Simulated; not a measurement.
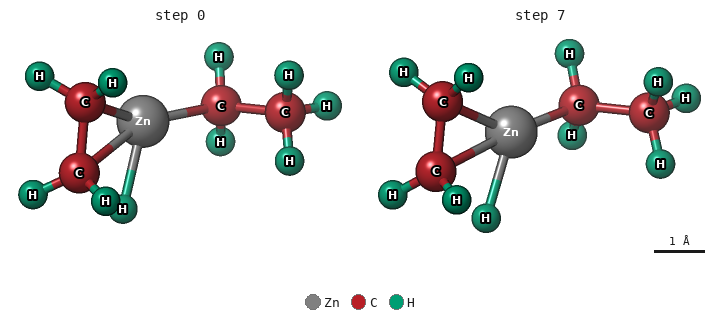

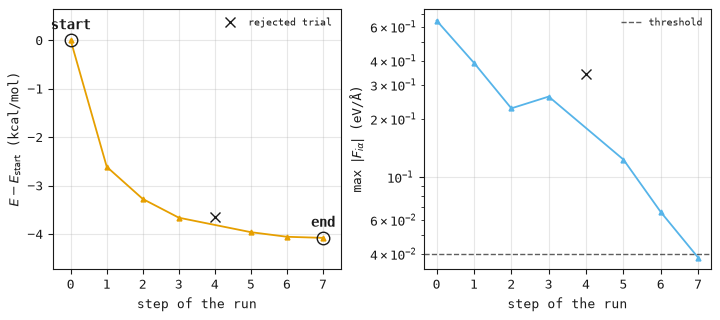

First and last geometry of a constrained relaxation of C$_{4}$H$_{10}$Zn, with the history of the run. The picture is a ball-and-stick view, seen at a tilt.

The reaction that was planned forms Zn1–H4 and breaks Zn1–C2, C3–H4 (atoms numbered from 1 in input order).

Theory: RKS PBE0-D4/def2-SVP. (held fixed: the distance between atoms 1 (Zn) and 4 (H), the distance between atoms 1 (Zn) and 2 (C), the distance between atoms 3 (C) and 4 (H), counting from 1; force threshold 0.04 eV/Å; at most 150 steps)

Q: Did the run converge, and what did it change?

A: It converged. Over 6 accepted moves (7 points after the start) the energy falls by 4.08 kcal/mol. The largest force component left free by the constraints goes from 0.65 to 0.038 eV/Å. The line search rejected the trial step at point 4 of the run, counted from 0. The largest move after the best rigid fit is that of an H atom, 0.38 Å. By element the largest moves are H 0.38 Å, Zn 0.35 Å, C 0.16 Å. Some distances before and after: C–Zn 2.375 → 2.266 Å, C–Zn 2.029 → 1.963 Å, C–H 1.089 → 1.103 Å, C–C 1.434 → 1.423 Å. Among the angles between lasting bonds that change: C–Zn–C 157.8° → 175.4°, H–Zn–C 115.8° → 125.8°, C–Zn–C 153.6° → 146.7°.

```json
{"step": "0", "E − E(0), kcal/mol": "0.00", "largest force component, eV/Å": "0.6469", "note": ""}
{"step": "1", "E − E(0), kcal/mol": "-2.61", "largest force component, eV/Å": "0.3908", "note": ""}
{"step": "2", "E − E(0), kcal/mol": "-3.28", "largest force component, eV/Å": "0.2272", "note": ""}
{"step": "3", "E − E(0), kcal/mol": "-3.66", "largest force component, eV/Å": "0.2615", "note": ""}
{"step": "4", "E − E(0), kcal/mol": "-3.65", "largest force component, eV/Å": "0.3437", "note": "rejected"}
{"step": "5", "E − E(0), kcal/mol": "-3.96", "largest force component, eV/Å": "0.1234", "note": ""}
{"step": "6", "E − E(0), kcal/mol": "-4.06", "largest force component, eV/Å": "0.0659", "note": ""}
{"step": "7", "E − E(0), kcal/mol": "-4.08", "largest force component, eV/Å": "0.0383", "note": ""}
```

Time and hardware: the PBE0-D4/def2-SVP run behind this (15 atoms in its input) needed 19 s of wall time on 4 threads of AMD EPYC 7R13. Launch command: `dft run in.yaml --threads 4 --pin off --events-out ev --progress --plain --max-ram 46080MiB --backend cpu`. The host was shared, and the program was a development build.
